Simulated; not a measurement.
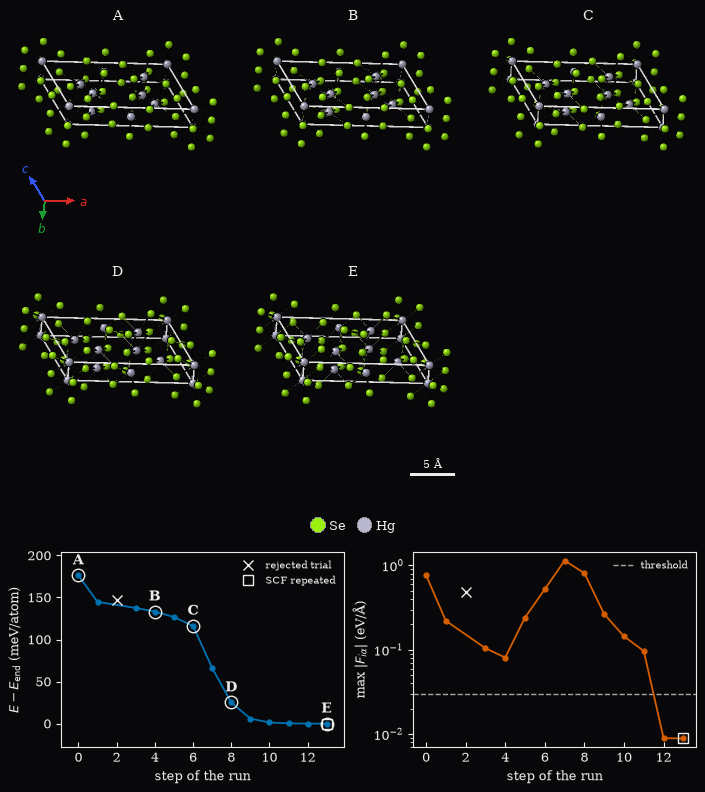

Frames of a relaxation of a crystal of Hg$_{3}$Se$_{4}$ (a generated structure, set up in C2/m), marked on the history of the run. Style: ball-and-stick. Shown: the conventional cell (2 times the calculation's cell), from a free direction. Lengths and directions refer to the drawn axes.

The start is a swapped structure.

Level of theory: DFT, PAW plane waves, r2SCAN. (plane-wave cutoff 500 eV; k-point mesh 5 × 5 × 3; occupations fermi dirac; smearing width 0.1 eV; no spin polarisation; atoms relaxed in a fixed cell; force threshold 0.03 eV/Å; at most 40 steps)

> What happens along the run?

Over 11 accepted moves (13 points after the start) the energy falls by 176 meV per atom. The largest force component goes from 0.77 to 0.0089 eV/Å. The line search rejected the trial step at point 2 of the run. 1 step only repeated the SCF at the same geometry. The largest moves, 0.96 Å, are those of Hg atoms. By element the largest moves are Hg 0.96 Å, Se 0.78 Å. The cell doesn't change. Some distances before and after: Hg–Se 2.705 → 4.240 Å, Se–Se 3.493 → 2.320 Å, Hg–Se 2.925 → 2.719 Å, Hg–Se 2.717 → 2.811 Å. New bonds form: Se–Se (3.49 → 2.32 Å). Bonds break: Hg–Se (2.70 → 4.24 Å). Among the angles between lasting bonds that change: Hg–Se–Hg 124.7° → 170.4°, Hg–Se–Hg 130.3° → 104.9°, Hg–Se–Hg 70.7° → 92.1°. The space group stays C2/m (No. 12). From step 0 to 4: Hg atoms move most (0.32 Å), energy −43.0 meV per atom. From step 4 to 6: Se atoms move most (0.23 Å), energy −17.0 meV per atom. From step 6 to 8: Se atoms move most (0.39 Å), energy −91.1 meV per atom. From step 8 to 13: Hg atoms move most (0.33 Å), energy −25.1 meV per atom.

Run time: the run behind this (7 atoms in its input) took 5.3 min on 2 threads of Arm Neoverse V2. Launch command: `dft run input.yaml --threads 2 --pin off --max-ram 3584MiB --backend cpu --events-out ev --progress --plain --runs-dir out`. The host was shared, and the program was a development build.
